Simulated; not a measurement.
Molecular dynamics, with input and output: C$_{2}$H$_{11}$GeNSi (part 1 of 3)

C$_{2}$H$_{11}$GeNSi, computed with RHF/def2-SVP.

It belongs to a series of runs on one base structure; here: dynamics from the highest image of the converged band. Figures and captions count atoms from 1; the log counts them from 0 in places.

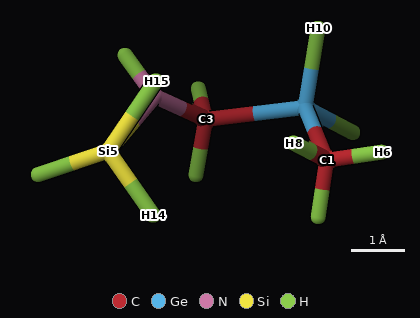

The structure as given in the input (stick view, seen at a tilt; atoms are numbered from 1 in the order of the input). Sticks mark near contacts.

### Input
```yaml
crystal:
  periodic: [false, false, false]
  atoms:
    - { symbol: C, position_ang: [-0.118479, -1.938854, 1.020385] }
    - { symbol: Ge, position_ang: [1.265761, -1.115139, -0.096534] }
    - { symbol: C, position_ang: [0.586041, 0.459223, -1.090703] }
    - { symbol: "N", position_ang: [0.069699, 1.520645, -0.218003] }
    - { symbol: Si, position_ang: [-1.709816, 1.826377, 0.316697] }
    - { symbol: H, position_ang: [0.293647, -2.796131, 1.555018] }
    - { symbol: H, position_ang: [-0.953707, -2.284107, 0.409441] }
    - { symbol: H, position_ang: [-0.501145, -1.229651, 1.755363] }
    - { symbol: H, position_ang: [1.795601, -2.133734, -1.124093] }
    - { symbol: H, position_ang: [2.440579, -0.647428, 0.782116] }
    - { symbol: H, position_ang: [-0.189959, 0.146005, -1.794438] }
    - { symbol: H, position_ang: [1.412661, 0.849684, -1.688727] }
    - { symbol: H, position_ang: [0.594693, 2.375328, -0.282456] }
    - { symbol: H, position_ang: [-2.33235, 0.511163, 0.008938] }
    - { symbol: H, position_ang: [-0.321152, 1.632161, 1.103265] }
    - { symbol: H, position_ang: [-2.355076, 2.801758, -0.61187] }
basis:
  gaussian: { orbitals: def2-SVP }
hamiltonian:
  xc: hf
md:
  timestep: 0.5
  n_steps: 200
  ensemble: nve
  temperature: 300.0
  initial_velocities: maxwell_boltzmann
  seed: 11710
```

Hardware: 2 threads of Arm Neoverse V1, 24 GiB of memory available, shared host.

Launch command:
```bash
dft run input.yaml --threads 2 --pin off --max-ram 3072MiB --backend cpu --events-out ev --progress --plain --runs-dir out
```

### What the program printed
```
Engine: dft, aarch64-unknown-linux-gnu
Functional definition: HF
  exchange = exact_x
  correlation = 0
1607 factors; integrals over basis functions are off by at most 3.0e-4 eV
mean field evaluation 1: about -68033.2488 eV, gradient 3.3e1 eV
mean field evaluation 2: about -68033.3344 eV, gradient 3.3e1 eV
mean field evaluation 4: about -68036.5185 eV, gradient 4.9e0 eV
mean field evaluation 8: about -68036.5998 eV, gradient 1.1e-3 eV
mean field -68036.59979694 eV, -2500.2989256739 hartree, gradient 1.7e-5 eV, S^2 0.000000; 0 other end points of the search recorded, 0 dependent functions left out
the calculation of the forces begins
reference -68036.59979694 eV, -2500.2989256739 hartree; 38, 38 occupied and 109, 109 virtual orbitals, 1607 factors
md step     0: t =     0.00 fs  T =   300.0 K  F+E_penalty+E_count = -68036.59979694 eV  E_kin = 0.542892 eV  conserved = -68036.05690494 eV  (36 SCF iters)
these checks for a lower state are left out or cut short: starts, cluster_reference, orbital_swaps, neighbouring_geometries, increment
1607 factors; integrals over basis functions are off by at most 3.0e-4 eV
mean field evaluation 16: about -68036.5911 eV, gradient 1.1e-3 eV
mean field -68036.59108114 eV, -2500.2986053740 hartree, gradient 1.9e-5 eV, S^2 0.000000; 0 other end points of the search recorded, 0 dependent functions left out
the calculation of the forces begins
reference -68036.59108114 eV, -2500.2986053740 hartree; 38, 38 occupied and 109, 109 virtual orbitals, 1607 factors
md step     1: t =     0.50 fs  T =   295.3 K  F+E_penalty+E_count = -68036.59108114 eV  E_kin = 0.534375 eV  conserved = -68036.05670644 eV  (35 SCF iters)
[... from here on the SCF iterations and repeated set-up lines of each step are left out, up to the last step ...]
md step     2: t =     1.00 fs  T =   282.5 K  F+E_penalty+E_count = -68036.56757861 eV  E_kin = 0.511311 eV  conserved = -68036.05626759 eV  (36 SCF iters)
md step     3: t =     1.50 fs  T =   265.4 K  F+E_penalty+E_count = -68036.53603355 eV  E_kin = 0.480319 eV  conserved = -68036.05571486 eV  (36 SCF iters)
md step     4: t =     2.00 fs  T =   248.6 K  F+E_penalty+E_count = -68036.50506689 eV  E_kin = 0.449882 eV  conserved = -68036.05518520 eV  (36 SCF iters)
md step     5: t =     2.50 fs  T =   236.6 K  F+E_penalty+E_count = -68036.48302127 eV  E_kin = 0.428238 eV  conserved = -68036.05478339 eV  (36 SCF iters)
md step     6: t =     3.00 fs  T =   233.1 K  F+E_penalty+E_count = -68036.47632708 eV  E_kin = 0.421781 eV  conserved = -68036.05454575 eV  (36 SCF iters)
md step     7: t =     3.50 fs  T =   240.1 K  F+E_penalty+E_count = -68036.48892508 eV  E_kin = 0.434489 eV  conserved = -68036.05443616 eV  (36 SCF iters)
md step     8: t =     4.00 fs  T =   258.9 K  F+E_penalty+E_count = -68036.52282782 eV  E_kin = 0.468457 eV  conserved = -68036.05437116 eV  (36 SCF iters)
md step     9: t =     4.50 fs  T =   290.2 K  F+E_penalty+E_count = -68036.57944525 eV  E_kin = 0.525183 eV  conserved = -68036.05426253 eV  (36 SCF iters)
md step    10: t =     5.00 fs  T =   335.4 K  F+E_penalty+E_count = -68036.66102865 eV  E_kin = 0.606971 eV  conserved = -68036.05405800 eV  (35 SCF iters)
md step    11: t =     5.50 fs  T =   396.7 K  F+E_penalty+E_count = -68036.77158553 eV  E_kin = 0.717815 eV  conserved = -68036.05377091 eV  (35 SCF iters)
md step    12: t =     6.00 fs  T =   477.1 K  F+E_penalty+E_count = -68036.91678680 eV  E_kin = 0.863297 eV  conserved = -68036.05349016 eV  (33 SCF iters)
md step    13: t =     6.50 fs  T =   579.8 K  F+E_penalty+E_count = -68037.10266989 eV  E_kin = 1.049303 eV  conserved = -68036.05336642 eV  (33 SCF iters)
md step    14: t =     7.00 fs  T =   707.2 K  F+E_penalty+E_count = -68037.33332733 eV  E_kin = 1.279762 eV  conserved = -68036.05356543 eV  (33 SCF iters)
md step    15: t =     7.50 fs  T =   858.8 K  F+E_penalty+E_count = -68037.60826191 eV  E_kin = 1.554061 eV  conserved = -68036.05420079 eV  (34 SCF iters)
md step    16: t =     8.00 fs  T =  1030.7 K  F+E_penalty+E_count = -68037.92043107 eV  E_kin = 1.865154 eV  conserved = -68036.05527659 eV  (33 SCF iters)
md step    17: t =     8.50 fs  T =  1215.3 K  F+E_penalty+E_count = -68038.25589231 eV  E_kin = 2.199210 eV  conserved = -68036.05668212 eV  (33 SCF iters)
md step    18: t =     9.00 fs  T =  1402.0 K  F+E_penalty+E_count = -68038.59529848 eV  E_kin = 2.537071 eV  conserved = -68036.05822722 eV  (32 SCF iters)
md step    19: t =     9.50 fs  T =  1578.8 K  F+E_penalty+E_count = -68038.91676300 eV  E_kin = 2.857059 eV  conserved = -68036.05970354 eV  (32 SCF iters)
md step    20: t =    10.00 fs  T =  1734.2 K  F+E_penalty+E_count = -68039.19920144 eV  E_kin = 3.138276 eV  conserved = -68036.06092592 eV  (36 SCF iters)
md step    21: t =    10.50 fs  T =  1858.7 K  F+E_penalty+E_count = -68039.42536464 eV  E_kin = 3.363609 eV  conserved = -68036.06175536 eV  (33 SCF iters)
md step    22: t =    11.00 fs  T =  1946.2 K  F+E_penalty+E_count = -68039.58403170 eV  E_kin = 3.521913 eV  conserved = -68036.06211865 eV  (32 SCF iters)
md step    23: t =    11.50 fs  T =  1994.3 K  F+E_penalty+E_count = -68039.67100518 eV  E_kin = 3.608979 eV  conserved = -68036.06202642 eV  (33 SCF iters)
md step    24: t =    12.00 fs  T =  2004.3 K  F+E_penalty+E_count = -68039.68871075 eV  E_kin = 3.627136 eV  conserved = -68036.06157432 eV  (33 SCF iters)
md step    25: t =    12.50 fs  T =  1980.3 K  F+E_penalty+E_count = -68039.64452005 eV  E_kin = 3.583607 eV  conserved = -68036.06091340 eV  (33 SCF iters)
md step    26: t =    13.00 fs  T =  1927.5 K  F+E_penalty+E_count = -68039.54836298 eV  E_kin = 3.488168 eV  conserved = -68036.06019489 eV  (33 SCF iters)
md step    27: t =    13.50 fs  T =  1851.7 K  F+E_penalty+E_count = -68039.41049309 eV  E_kin = 3.350976 eV  conserved = -68036.05951747 eV  (33 SCF iters)
md step    28: t =    14.00 fs  T =  1757.9 K  F+E_penalty+E_count = -68039.24013454 eV  E_kin = 3.181222 eV  conserved = -68036.05891229 eV  (33 SCF iters)
md step    29: t =    14.50 fs  T =  1650.5 K  F+E_penalty+E_count = -68039.04520843 eV  E_kin = 2.986853 eV  conserved = -68036.05835533 eV  (34 SCF iters)
md step    30: t =    15.00 fs  T =  1533.5 K  F+E_penalty+E_count = -68038.83286370 eV  E_kin = 2.775062 eV  conserved = -68036.05780178 eV  (34 SCF iters)
md step    31: t =    15.50 fs  T =  1410.8 K  F+E_penalty+E_count = -68038.61031218 eV  E_kin = 2.553100 eV  conserved = -68036.05721247 eV  (34 SCF iters)
md step    32: t =    16.00 fs  T =  1287.0 K  F+E_penalty+E_count = -68038.38554232 eV  E_kin = 2.328973 eV  conserved = -68036.05656923 eV  (34 SCF iters)
md step    33: t =    16.50 fs  T =  1166.9 K  F+E_penalty+E_count = -68038.16760867 eV  E_kin = 2.111715 eV  conserved = -68036.05589363 eV  (34 SCF iters)
md step    34: t =    17.00 fs  T =  1056.0 K  F+E_penalty+E_count = -68037.96624269 eV  E_kin = 1.910984 eV  conserved = -68036.05525837 eV  (34 SCF iters)
md step    35: t =    17.50 fs  T =   959.2 K  F+E_penalty+E_count = -68037.79066321 eV  E_kin = 1.735887 eV  conserved = -68036.05477593 eV  (34 SCF iters)
md step    36: t =    18.00 fs  T =   880.4 K  F+E_penalty+E_count = -68037.64779998 eV  E_kin = 1.593244 eV  conserved = -68036.05455581 eV  (35 SCF iters)
md step    37: t =    18.50 fs  T =   821.1 K  F+E_penalty+E_count = -68037.54060676 eV  E_kin = 1.485963 eV  conserved = -68036.05464362 eV  (35 SCF iters)
md step    38: t =    19.00 fs  T =   780.5 K  F+E_penalty+E_count = -68037.46737875 eV  E_kin = 1.412397 eV  conserved = -68036.05498202 eV  (34 SCF iters)
md step    39: t =    19.50 fs  T =   755.5 K  F+E_penalty+E_count = -68037.42264430 eV  E_kin = 1.367218 eV  conserved = -68036.05542627 eV  (34 SCF iters)
md step    40: t =    20.00 fs  T =   742.5 K  F+E_penalty+E_count = -68037.39937999 eV  E_kin = 1.343570 eV  conserved = -68036.05581025 eV  (34 SCF iters)
md step    41: t =    20.50 fs  T =   738.0 K  F+E_penalty+E_count = -68037.39156345 eV  E_kin = 1.335545 eV  conserved = -68036.05601832 eV  (34 SCF iters)
md step    42: t =    21.00 fs  T =   740.4 K  F+E_penalty+E_count = -68037.39596385 eV  E_kin = 1.339938 eV  conserved = -68036.05602559 eV  (36 SCF iters)
md step    43: t =    21.50 fs  T =   749.7 K  F+E_penalty+E_count = -68037.41254743 eV  E_kin = 1.356654 eV  conserved = -68036.05589314 eV  (34 SCF iters)
md step    44: t =    22.00 fs  T =   766.9 K  F+E_penalty+E_count = -68037.44355284 eV  E_kin = 1.387821 eV  conserved = -68036.05573153 eV  (34 SCF iters)
md step    45: t =    22.50 fs  T =   793.6 K  F+E_penalty+E_count = -68037.49178595 eV  E_kin = 1.436131 eV  conserved = -68036.05565495 eV  (35 SCF iters)
md step    46: t =    23.00 fs  T =   830.6 K  F+E_penalty+E_count = -68037.55884993 eV  E_kin = 1.503107 eV  conserved = -68036.05574321 eV  (34 SCF iters)
md step    47: t =    23.50 fs  T =   877.4 K  F+E_penalty+E_count = -68037.64389478 eV  E_kin = 1.587865 eV  conserved = -68036.05603022 eV  (34 SCF iters)
md step    48: t =    24.00 fs  T =   932.0 K  F+E_penalty+E_count = -68037.74309883 eV  E_kin = 1.686579 eV  conserved = -68036.05652013 eV  (35 SCF iters)
md step    49: t =    24.50 fs  T =   990.5 K  F+E_penalty+E_count = -68037.84967403 eV  E_kin = 1.792458 eV  conserved = -68036.05721600 eV  (34 SCF iters)
md step    50: t =    25.00 fs  T =  1047.6 K  F+E_penalty+E_count = -68037.95395633 eV  E_kin = 1.895807 eV  conserved = -68036.05814958 eV  (33 SCF iters)
md step    51: t =    25.50 fs  T =  1096.3 K  F+E_penalty+E_count = -68038.04320611 eV  E_kin = 1.983831 eV  conserved = -68036.05937517 eV  (33 SCF iters)
md step    52: t =    26.00 fs  T =  1127.5 K  F+E_penalty+E_count = -68038.10121861 eV  E_kin = 2.040306 eV  conserved = -68036.06091219 eV  (34 SCF iters)
md step    53: t =    26.50 fs  T =  1130.6 K  F+E_penalty+E_count = -68038.10865134 eV  E_kin = 2.046052 eV  conserved = -68036.06259924 eV  (34 SCF iters)
md step    54: t =    27.00 fs  T =  1095.4 K  F+E_penalty+E_count = -68038.04616387 eV  E_kin = 1.982294 eV  conserved = -68036.06386969 eV  (35 SCF iters)
md step    55: t =    27.50 fs  T =  1016.6 K  F+E_penalty+E_count = -68037.90331997 eV  E_kin = 1.839688 eV  conserved = -68036.06363160 eV  (34 SCF iters)
md step    56: t =    28.00 fs  T =   902.7 K  F+E_penalty+E_count = -68037.69418926 eV  E_kin = 1.633486 eV  conserved = -68036.06070290 eV  (33 SCF iters)
md step    57: t =    28.50 fs  T =   783.1 K  F+E_penalty+E_count = -68037.47228098 eV  E_kin = 1.417110 eV  conserved = -68036.05517088 eV  (34 SCF iters)
md step    58: t =    29.00 fs  T =   705.0 K  F+E_penalty+E_count = -68037.32555674 eV  E_kin = 1.275818 eV  conserved = -68036.04973838 eV  (33 SCF iters)
md step    59: t =    29.50 fs  T =   711.1 K  F+E_penalty+E_count = -68037.33528993 eV  E_kin = 1.286768 eV  conserved = -68036.04852176 eV  (33 SCF iters)
md step    60: t =    30.00 fs  T =   810.0 K  F+E_penalty+E_count = -68037.51870267 eV  E_kin = 1.465798 eV  conserved = -68036.05290502 eV  (33 SCF iters)
md step    61: t =    30.50 fs  T =   967.7 K  F+E_penalty+E_count = -68037.81091973 eV  E_kin = 1.751204 eV  conserved = -68036.05971551 eV  (35 SCF iters)
md step    62: t =    31.00 fs  T =  1129.7 K  F+E_penalty+E_count = -68038.10903172 eV  E_kin = 2.044343 eV  conserved = -68036.06468866 eV  (33 SCF iters)
md step    63: t =    31.50 fs  T =  1252.6 K  F+E_penalty+E_count = -68038.33283606 eV  E_kin = 2.266706 eV  conserved = -68036.06612976 eV  (33 SCF iters)
md step    64: t =    32.00 fs  T =  1319.1 K  F+E_penalty+E_count = -68038.45194268 eV  E_kin = 2.387033 eV  conserved = -68036.06491004 eV  (37 SCF iters)
md step    65: t =    32.50 fs  T =  1333.7 K  F+E_penalty+E_count = -68038.47616679 eV  E_kin = 2.413513 eV  conserved = -68036.06265350 eV  (33 SCF iters)
md step    66: t =    33.00 fs  T =  1311.1 K  F+E_penalty+E_count = -68038.43318759 eV  E_kin = 2.372688 eV  conserved = -68036.06049989 eV  (33 SCF iters)
md step    67: t =    33.50 fs  T =  1266.9 K  F+E_penalty+E_count = -68038.35157577 eV  E_kin = 2.292678 eV  conserved = -68036.05889763 eV  (34 SCF iters)
md step    68: t =    34.00 fs  T =  1213.3 K  F+E_penalty+E_count = -68038.25341032 eV  E_kin = 2.195572 eV  conserved = -68036.05783799 eV  (33 SCF iters)
md step    69: t =    34.50 fs  T =  1158.5 K  F+E_penalty+E_count = -68038.15365147 eV  E_kin = 2.096514 eV  conserved = -68036.05713711 eV  (34 SCF iters)
md step    70: t =    35.00 fs  T =  1108.4 K  F+E_penalty+E_count = -68038.06237493 eV  E_kin = 2.005761 eV  conserved = -68036.05661421 eV  (32 SCF iters)
md step    71: t =    35.50 fs  T =  1067.1 K  F+E_penalty+E_count = -68037.98717704 eV  E_kin = 1.931000 eV  conserved = -68036.05617699 eV  (33 SCF iters)
md step    72: t =    36.00 fs  T =  1038.1 K  F+E_penalty+E_count = -68037.93442251 eV  E_kin = 1.878593 eV  conserved = -68036.05582954 eV  (34 SCF iters)
md step    73: t =    36.50 fs  T =  1024.3 K  F+E_penalty+E_count = -68037.90916390 eV  E_kin = 1.853536 eV  conserved = -68036.05562832 eV  (34 SCF iters)
md step    74: t =    37.00 fs  T =  1027.1 K  F+E_penalty+E_count = -68037.91436661 eV  E_kin = 1.858755 eV  conserved = -68036.05561154 eV  (33 SCF iters)
md step    75: t =    37.50 fs  T =  1047.0 K  F+E_penalty+E_count = -68037.95037548 eV  E_kin = 1.894614 eV  conserved = -68036.05576142 eV  (34 SCF iters)
md step    76: t =    38.00 fs  T =  1082.6 K  F+E_penalty+E_count = -68038.01515202 eV  E_kin = 1.959136 eV  conserved = -68036.05601612 eV  (33 SCF iters)
md step    77: t =    38.50 fs  T =  1132.2 K  F+E_penalty+E_count = -68038.10510813 eV  E_kin = 2.048794 eV  conserved = -68036.05631408 eV  (34 SCF iters)
md step    78: t =    39.00 fs  T =  1193.2 K  F+E_penalty+E_count = -68038.21594053 eV  E_kin = 2.159317 eV  conserved = -68036.05662370 eV  (33 SCF iters)
md step    79: t =    39.50 fs  T =  1263.3 K  F+E_penalty+E_count = -68038.34307887 eV  E_kin = 2.286143 eV  conserved = -68036.05693566 eV  (34 SCF iters)
md step    80: t =    40.00 fs  T =  1339.8 K  F+E_penalty+E_count = -68038.48187007 eV  E_kin = 2.424630 eV  conserved = -68036.05724003 eV  (34 SCF iters)
md step    81: t =    40.50 fs  T =  1420.3 K  F+E_penalty+E_count = -68038.62782086 eV  E_kin = 2.570302 eV  conserved = -68036.05751922 eV  (31 SCF iters)
md step    82: t =    41.00 fs  T =  1502.6 K  F+E_penalty+E_count = -68038.77690538 eV  E_kin = 2.719115 eV  conserved = -68036.05779065 eV  (31 SCF iters)
md step    83: t =    41.50 fs  T =  1584.4 K  F+E_penalty+E_count = -68038.92536059 eV  E_kin = 2.867204 eV  conserved = -68036.05815674 eV  (31 SCF iters)
md step    84: t =    42.00 fs  T =  1663.0 K  F+E_penalty+E_count = -68039.06823377 eV  E_kin = 3.009406 eV  conserved = -68036.05882793 eV  (31 SCF iters)
md step    85: t =    42.50 fs  T =  1733.1 K  F+E_penalty+E_count = -68039.19640713 eV  E_kin = 3.136325 eV  conserved = -68036.06008236 eV  (31 SCF iters)
md step    86: t =    43.00 fs  T =  1785.3 K  F+E_penalty+E_count = -68039.29281163 eV  E_kin = 3.230669 eV  conserved = -68036.06214249 eV  (32 SCF iters)
md step    87: t =    43.50 fs  T =  1804.1 K  F+E_penalty+E_count = -68039.32979421 eV  E_kin = 3.264843 eV  conserved = -68036.06495114 eV  (36 SCF iters)
md step    88: t =    44.00 fs  T =  1770.1 K  F+E_penalty+E_count = -68039.27107210 eV  E_kin = 3.203253 eV  conserved = -68036.06781936 eV  (32 SCF iters)
md step    89: t =    44.50 fs  T =  1665.5 K  F+E_penalty+E_count = -68039.08314758 eV  E_kin = 3.014021 eV  conserved = -68036.06912639 eV  (32 SCF iters)
md step    90: t =    45.00 fs  T =  1488.1 K  F+E_penalty+E_count = -68038.75955450 eV  E_kin = 2.692869 eV  conserved = -68036.06668502 eV  (32 SCF iters)
md step    91: t =    45.50 fs  T =  1266.1 K  F+E_penalty+E_count = -68038.35075277 eV  E_kin = 2.291135 eV  conserved = -68036.05961823 eV  (32 SCF iters)
```

Cost: the run behind this (16 atoms in its input) took 13 min of wall time on 2 threads of Arm Neoverse V1. The machine was shared, so the time is rough. The program was a development build.
